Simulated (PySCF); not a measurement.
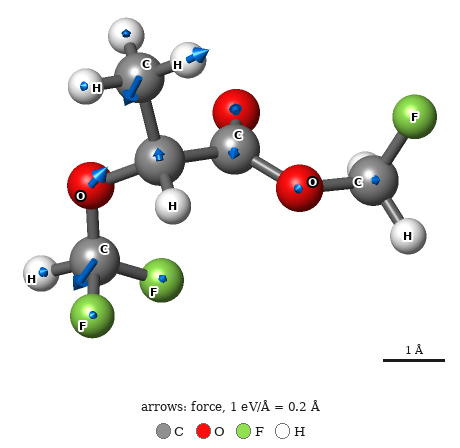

Starting geometry of C5H7F3O3 with the computed forces as blue arrows. The picture is a ball-and-stick view, seen at a tilt.

The start comes from GFN2-xTB. Its atoms were then displaced at random by about 0.01 Å.

Theory: PBE0-D3(BJ)/def2-SVP geometry optimisation, gas phase (PySCF 2.14.0, density-fitted response routines). 

Is this structure relaxed? If not, where do the atoms go?

It isn't relaxed: the largest force vector, on a C atom, is 3.60 eV/Å. The final displacements have little in common with the starting forces (cosine between the two patterns 0.02). After 14 geometry steps the energy has fallen by 28.6 kJ/mol. The atom that moves furthest after the best rigid fit is an H atom (0.97 Å). By element the largest moves are H 0.97 Å, F 0.91 Å, O 0.77 Å, C 0.45 Å. Near-neighbour distances that change, for instance: C–H 1.040 → 1.098 Å, C–O 1.306 → 1.347 Å, C–O 1.453 → 1.414 Å, C–C 1.551 → 1.517 Å. Among the angles between lasting bonds that change: H–C–H 113.4° → 109.1°, F–C–H 106.0° → 109.9°, O–C–F 115.5° → 111.8°. Among other motions, groups turn about C–C by about 40°, C–O by about 20°.

Timing: the PBE0-D3(BJ)/def2-SVP geometry optimisation behind this (18 atoms in its input) needed 4.7 min (wall time) on one thread of Arm Neoverse V2, with a peak memory of 0.83 GiB. The host was shared with other jobs, which can slow a run.
